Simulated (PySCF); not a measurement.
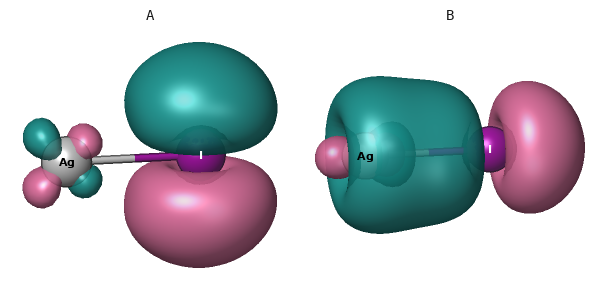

Figure 1: AgI. Two frontier orbitals, each drawn at the value that holds 80 % of its norm (teal and pink are the two phases), in no order; of a degenerate pair one member is drawn.

Core potentials replace the inner electrons of Ag and I.

Method: PBE0/def2-TZVPP, non-relativistic Hamiltonian with scalar-relativistic core potentials where named, at a bond length of 2.570 Å in PySCF 2.14.0.

Label each orbital by symmetry, say whether it is occupied, and order them by energy.

Answer. Orbital B: σ, occupied, −7.72 eV; shared between the atoms (Ag 40 %, I 60 %).
Orbital A: π, occupied, −6.80 eV; mainly on I (95 %).
